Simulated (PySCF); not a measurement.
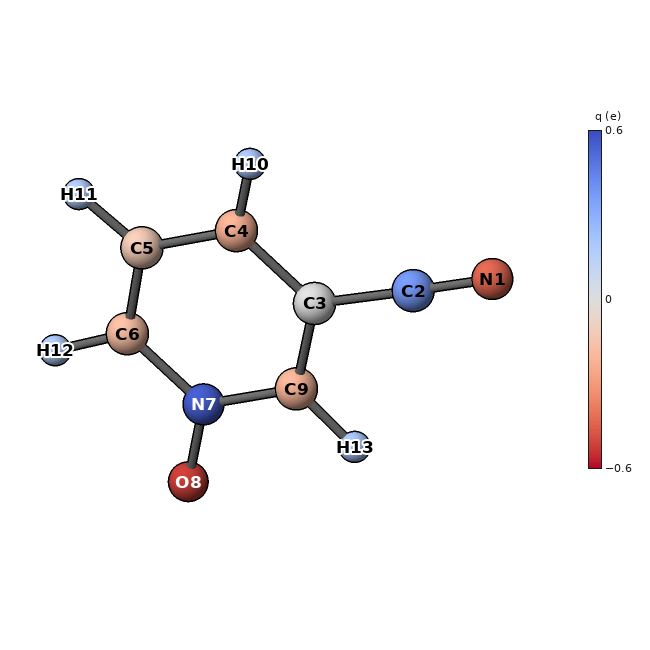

Atoms are coloured by their ESP-fitted charges. The computed structure is the end point of a GFN2-xTB optimisation. No frequency run is at hand to confirm it as a minimum. Properties computed with PBE0/pcSseg-1, gas phase (PySCF 2.14.0).

List the ESP-fitted charges.

```
atom  value (e)
  N1      −0.43
  C2       0.38
  C3       0.00
  C4      −0.22
  C5      −0.12
  C6      −0.18
  N7       0.55
  O8      −0.52
  C9      −0.21
 H10       0.19
 H11       0.18
 H12       0.18
 H13       0.20
```

Cost: the PBE0/pcSseg-1 NMR shielding run behind this (13 atoms in its input) took 50 s of wall time on one thread of Arm Neoverse N1, with a peak memory of 0.76 GiB. The host was shared with other jobs, which can slow a run.
